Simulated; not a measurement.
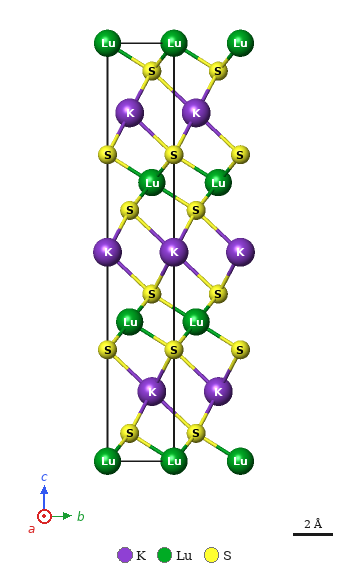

Starting structure of a crystal of KLuS$_{2}$ (built on the NaFeO2 type). The picture is a ball-and-stick view of the conventional cell (3 times the calculation's cell), repeated 1 × 2 × 1 with one cell outlined, seen along the a axis. Lengths and directions refer to the drawn axes.

Theory: DFT PBE, scalar-relativistic, plane waves, PAW.

The input:
```yaml
crystal:
  lattice:
    - [1.9922493946, 1.1502257242, 7.2326255402]
    - [-1.9922493946, 1.1502257242, 7.2326255402]
    - [0.0, -2.3004514485, 7.2326255402]
  atoms:
    - { symbol: K, position: [0.5, 0.5, 0.5] }
    - { symbol: Lu, position: [0.0, 0.0, 0.0] }
    - { symbol: S, position: [0.2667, 0.2667, 0.2667] }
    - { symbol: S, position: [0.7333, 0.7333, 0.7333] }
basis:
  ecutwfc: 420
  ecutrho_ratio: 4
kpoints:
  mp_grid: { grid: [10, 10, 10] }
hamiltonian:
  xc: pbe
scf:
  occupations: { method: gaussian, width: 0.05 }
output:
  forces: true
  stress: true
  eigenvalues: true
relax:
  f_tol: 0.01
  max_steps: 60
  cell: { stress_tol: 0.04 }
```

Launched with:
```bash
dft run input.yaml --threads 2 --pin off --max-ram 2662MiB --backend cpu --events-out ev --progress --plain --runs-dir out
```

### Where does the relaxation end?

The largest moves relative to the cell, 0.009 Å, are those of S3 and S4. S4 goes along −c. K and Lu stay in place. The volume changes by +1.1 %, with a = b 3.984 → 3.974 Å (−0.3 %), c 21.698 → 22.049 Å (+1.6 %). Some distances before and after: K1–S3 3.163 → 3.189 Å. The space group stays R-3m (No. 166). After 3 accepted moves (4 points after the start) the energy has fallen by 1.4 meV per atom. The largest force component goes from 0.0014 to 0.0012 eV/Å. The pressure goes from 0.41 to −0.02 GPa. The SCF was repeated once at an unchanged geometry on a basis and grid sized afresh for the cell, which shifted the energy by less than 0.05 meV per atom at most. Cost: 63 s on 2 threads of Arm Neoverse V1, with other jobs on the host, peak memory 0.57 GiB.

History of the run:

| step | E − E(0), meV/atom | largest force component, eV/Å | pressure, GPa | volume, Å³/atom | note |
| --- | --- | --- | --- | --- | --- |
| 0 | 0.00 | 0.0014 | 0.41 | 24.861 |  |
| 1 | -0.95 | 0.1149 | -0.13 | 25.078 |  |
| 2 | -1.16 | 0.0613 | -0.10 | 25.243 |  |
| 3 | -1.37 | 0.0011 | -0.02 | 25.128 |  |
| 4 | -1.41 | 0.0012 | -0.02 | 25.128 | same geometry, new basis |

Final geometry:

```
K Lu S
1.0
     1.98690    1.14714    7.34983
    -1.98690    1.14714    7.34983
     0.00000   -2.29427    7.34983
K Lu S
1 1 2
Direct
  0.50000 0.50000 0.50000
  0.00000 0.00000 0.00000
  0.26711 0.26711 0.26711
  0.73289 0.73289 0.73289
```

The end point in the same view:

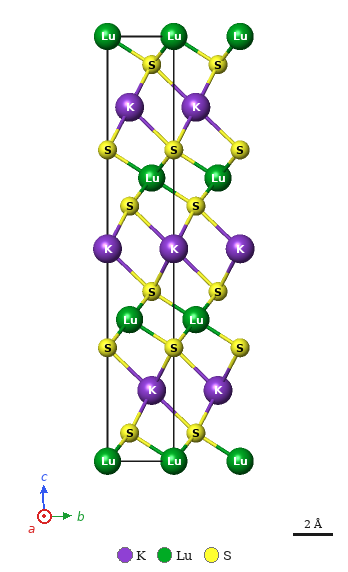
